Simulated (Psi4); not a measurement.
## Run report: AlH₃F (charge −1), property calculation

The run: property calculation of AlH₃F, charge −1, SMILES [H][Al-]([H])([H])[F]. Method and program: MS2h/cc-pVQZ, RKS, ddCOSMO solvent dichloromethane (Psi4 1.11).

The run did not end well. The geometry comes from this level: GFN2-xTB.

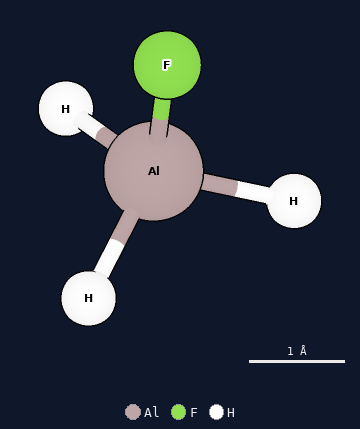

Figure 1. The input geometry (ball-and-stick view, seen at an oblique angle). Sticks mark near contacts.

### Input (alfh3.dat)
```
memory 1600 mb

molecule {
  -1 1
  Al
  F 1 1.695635
  H 1 1.614109 2 108.12082
  H 1 1.614615 3 110.72353 2 118.31654
  H 1 1.614044 3 110.76822 4 123.34711
  symmetry c1
}

set basis cc-pVQZ
set scf_type df
set puream false
set df_basis_scf cc-pvtz-jkfit
set d_convergence 0.001
set maxiter 60
set ddx true
set ddx_model cosmo
set ddx_solvent dichloromethane
set ddx_radii_set uff

e_tot, wfn = energy('ms2h', return_wfn=True)
oeprop(wfn, 'WIBERG_LOWDIN_INDICES', 'ESP_AT_NUCLEI', 'MULTIPOLE(3)', 'QUADRUPOLE', 'LOWDIN_CHARGES')
print_variables()
```

Launched with:
```bash
psi4 -n 1 alfh3.dat alfh3.out
```

### Log
```
Psi4 1.11 release

  PCM or DDX continuum solvation does not make use of molecular symmetry: further calculations in C1 point group.

   => Loading Basis Set <=

    Name: CC-PVQZ
    Role: ORBITAL
    Keyword: BASIS

         ---------------------------------------------------------
                                   SCF
                              RKS Reference
                        1 Threads,   1525 MiB Core
         ---------------------------------------------------------

  ==> Geometry <==

    Molecular point group: c1
    Full point group: C1

    Geometry (in Angstrom), charge = -1, multiplicity = 1:

       Center              X                  Y                   Z               Mass
    ------------   -----------------  -----------------  -----------------  -----------------
         AL           0.000022835356    -0.000031348593    -0.626377697160    26.981538530000
         F            0.000022835356    -0.000031348593     1.069257302840    18.998403162730
         H            0.000022835356     1.534022325831    -1.128400792113     1.007825032230
         H           -1.329421065533    -0.765833475891    -1.129475713893     1.007825032230
         H            1.328356414077    -0.766758634936    -1.129167122224     1.007825032230

  Running in c1 symmetry.

  Rotational constants: A =      2.36938  B =      0.42445  C =      0.42440 [cm^-1]
  Rotational constants: A =  71032.31067  B =  12724.68475  C =  12723.29200 [MHz]
  Nuclear repulsion =   55.225959031597426

  Charge       = -1
  Multiplicity = 1
  Electrons    = 26
  Nalpha       = 13
  Nbeta        = 13

  ==> Algorithm <==

  SCF Algorithm Type is DF.
  DIIS enabled.
  MOM disabled.
  Fractional occupation disabled.
  Guess Type is SAD.
  Energy threshold   = 1.00e-06
  Density threshold  = 1.00e-03
  Integral threshold = 1.00e-12

  ==> Primary Basis <==

  Basis Set: CC-PVQZ
    Blend: CC-PVQZ
    Number of shells: 62
    Number of basis functions: 249
    Number of Cartesian functions: 249
    Spherical Harmonics?: false
    Max angular momentum: 4

  ==> DFT Potential <==

   => LibXC <=

    Version 7.1.2

   => Composite Functional: MGGA_MS2H <=

   MGGA_MS2h Hybrid Meta-GGA XC Functional

    Deriv               =              1
    GGA                 =           TRUE
    Meta                =           TRUE

    Exchange Hybrid     =           TRUE
    MP2 Hybrid          =          FALSE

   => Exchange Functionals <=

    1.0000   XC_HYB_MGGA_X_MS2H

   => Exact (HF) Exchange <=

    0.0900               HF

   => Correlation Functionals <=

    1.0000   XC_GGA_C_REGTPSS

   => LibXC Density Thresholds  <==

    XC_GGA_C_REGTPSS:  1.00E-15
    XC_HYB_MGGA_X_MS2H:  1.00E-15

   => Molecular Quadrature <=

    Radial Scheme          =       TREUTLER
    Pruning Scheme         =           NONE
    Nuclear Scheme         =       TREUTLER

    Blocking Scheme        =         OCTREE
    BS radius alpha        =              1
    Pruning alpha          =              1
    Radial Points          =             75
    Spherical Points       =            302
    Total Points           =         110106
    Total Blocks           =            889
    Max Points             =            256
    Max Functions          =            249
    Weights Tolerance      =       1.00E-15

   => Loading Basis Set <=

    Name: CC-PVTZ-JKFIT
    Role: JKFIT
    Keyword: DF_BASIS_SCF

  +----------------------------------------------------------------+
  |                                                                |
  |                        888      888 Y8b    d8Y                 |
  |                        888      888  Y8b  d8Y                  |
  |                        888      888   Y8888Y                   |
  |                    .d88888  .d88888    Y88Y                    |
  |                   d88  888 d88  888    d88b                    |
  |                   888  888 888  888   d8888b                   |
  |                   Y88b 888 Y88b 888  d8Y  Y8b                  |
  |                     Y88888   Y88888 d8Y    Y8b                 |
  |                                                                |
  |                              |
  |                         Version: 0.7.0                         |
  |                                                                |
  +----------------------------------------------------------------+
    enable_fmm              = True
    eta                     = 0.1
    fmm_local_lmax          = 6
    fmm_multipole_lmax      = 9
    incore                  = False
    jacobi_n_diis           = 20
    lmax                    = 9
    logfile                 =
    maxiter                 = 100
    n_lebedev               = 302
    n_proc                  = 1
    shift                   = -1.0
    solvent_kappa           = 0.0
    solvent_epsilon         = 8.93
    solvent_epsilon_optical = None
    tol                     = 1e-08

    DDX numerical integration setup:

    dft_block_scheme     = ATOMIC
    dft_nuclear_scheme   = BECKE
    dft_pruning_scheme   = ROBUST
    dft_radial_points    = 35
    dft_radial_scheme    = BECKE
    dft_spherical_points = 110

    Cavity sphere setup (in Angstrom):

    Charge       X            Y            Z          Radius
    ------   ----------   ----------   ----------   ----------
     13.00     0.000023    -0.000031    -0.626378     2.474450
      9.00     0.000023    -0.000031     1.069257     1.850200
      1.00     0.000023     1.534022    -1.128401     1.587300
      1.00    -1.329421    -0.765833    -1.129476     1.587300
      1.00     1.328356    -0.766759    -1.129167     1.587300

    Cavity sphere setup (in Bohr):

    Charge       X            Y            Z          Radius
    ------   ----------   ----------   ----------   ----------
     13.00     0.000043    -0.000059    -1.183682     4.676033
      9.00     0.000043    -0.000059     2.020603     3.496371
      1.00     0.000043     2.898882    -2.132368     2.999562
      1.00    -2.512242    -1.447216    -2.134400     2.999562
      1.00     2.510230    -1.448964    -2.133817     2.999562

  ==> Integral Setup <==

  DFHelper Memory: AOs need 0.179 GiB; user supplied 0.179 GiB.
  SCF_SUBTYPE=INCORE selected. In-core MEM_DF algorithm will be used.
  Using in-core AOs.

  ==> MemDFJK: Density-Fitted J/K Matrices <==

    J tasked:                   Yes
    K tasked:                   Yes
    wK tasked:                   No
    Memory [MiB]:               182
    Algorithm:                 Core
    Schwarz Cutoff:           1E-12
    Mask sparsity (%):       2.1451
    Fitting Condition:        1E-10

   => Auxiliary Basis Set <=

  Basis Set: CC-PVTZ-JKFIT
    Blend: CC-PVTZ-JKFIT
    Number of shells: 92
    Number of basis functions: 346
    Number of Cartesian functions: 346
    Spherical Harmonics?: false
    Max angular momentum: 4

  Cached 50.1% of DFT collocation blocks in 0.690 [GiB].

  Minimum eigenvalue in the overlap matrix is 1.7645658595E-05.
  Reciprocal condition number of the overlap matrix is 1.3462624730E-06.
    Using symmetric orthogonalization.

  ==> Pre-Iterations <==

  SCF Guess: Superposition of Atomic Densities via on-the-fly atomic UHF (no occupation information).

   -------------------------
    Irrep   Nso     Nmo
   -------------------------
     A        249     249
   -------------------------
    Total     249     249
   -------------------------

  ==> Iterations <==

                           Total Energy        Delta E     RMS |[F,P]|

   @DF-RKS iter SAD:  -343.54649718182424   -3.43546e+02   0.00000e+00
   @DF-RKS iter   1:  -344.20498969829947   -6.58493e-01   2.37977e-03 ADIIS/DIIS
   @DF-RKS iter   2:  -342.17151426264388    2.03348e+00   9.61454e-03 ADIIS/DIIS
   @DF-RKS iter   3:  -344.20986041861136   -2.03835e+00   1.62862e-03 ADIIS/DIIS
   @DF-RKS iter   4:  -344.19893877937545    1.09216e-02   8.63812e-03 ADIIS/DIIS
   @DF-RKS iter   5:  -345.17578168483527   -9.76843e-01   9.25984e-03 ADIIS/DIIS
   @DF-RKS iter   6:  -346.33891066200096   -1.16313e+00   9.90659e-03 ADIIS/DIIS
   @DF-RKS iter   7:  -346.66661240500986   -3.27702e-01   1.01221e-02 ADIIS/DIIS
   @DF-RKS iter   8:  -346.75932365273769   -9.27112e-02   1.01784e-02 ADIIS/DIIS
   @DF-RKS iter   9:  -346.72132771090747    3.79959e-02   1.01640e-02 ADIIS/DIIS
[... 41 lines of further cycles ...]
   @DF-RKS iter  51:  -357.39733756286881    1.19209e+00   5.26524e-03 ADIIS/DIIS
   @DF-RKS iter  52:  -357.40202352350400   -4.68596e-03   5.23820e-03 ADIIS/DIIS
   @DF-RKS iter  53:  -357.39340964033676    8.61388e-03   5.28756e-03 ADIIS/DIIS
   @DF-RKS iter  54:  -357.39535117859378   -1.94154e-03   5.27620e-03 ADIIS/DIIS
   @DF-RKS iter  55:  -357.40400540042708   -8.65422e-03   5.22743e-03 ADIIS/DIIS
   @DF-RKS iter  56:  -357.40867675245897   -4.67135e-03   5.20141e-03 ADIIS/DIIS
   @DF-RKS iter  57:  -357.40595565902800    2.72109e-03   5.21654e-03 ADIIS/DIIS
   @DF-RKS iter  58:  -357.39484491221953    1.11107e-02   5.27964e-03 ADIIS/DIIS
   @DF-RKS iter  59:  -357.39114297522667    3.70194e-03   5.30110e-03 ADIIS/DIIS
   @DF-RKS iter  60:  -358.60352081154417   -1.21238e+00   3.41654e-04 ADIIS/DIIS

PsiException: Could not converge SCF iterations in 60 iterations.

  Failed to converge.

psi4.driver.p4util.exceptions.SCFConvergenceError: Could not converge SCF iterations in 60 iterations.

Printing out the relevant lines from the Psithon --> Python processed input file:
    core.set_global_option("MAXITER", 60)
    core.set_global_option("DDX", "true")
    core.set_global_option("DDX_MODEL", "cosmo")
    core.set_global_option("DDX_SOLVENT", "dichloromethane")
    core.set_global_option("DDX_RADII_SET", "uff")
--> e_tot, wfn = energy('ms2h', return_wfn=True)
    oeprop(wfn, 'WIBERG_LOWDIN_INDICES', 'ESP_AT_NUCLEI', 'MULTIPOLE(3)', 'QUADRUPOLE', 'LOWDIN_CHARGES')
    print_variables()

!------------------------------------------------------!
!                                                      !
!  Could not converge SCF iterations in 60 iterations. !
!                                                      !
!------------------------------------------------------!

    Psi4 run time: 0:02:14.58
```

### Outcome

| quantity | value |
| --- | --- |
| outcome | not converged |
| hardware | 1 thread of Intel Xeon (Granite Rapids), 128 GiB of memory available, shared host |
| wall time | 2.3 min |
| peak memory | 1.2 GiB |

Settings chosen away from the usual ones: puream set to false; df_basis_scf set to cc-pvtz-jkfit; d_convergence set to 0.001. The run did not converge: “Could not converge SCF iterations in 60 iterations.” Its last values are not results.
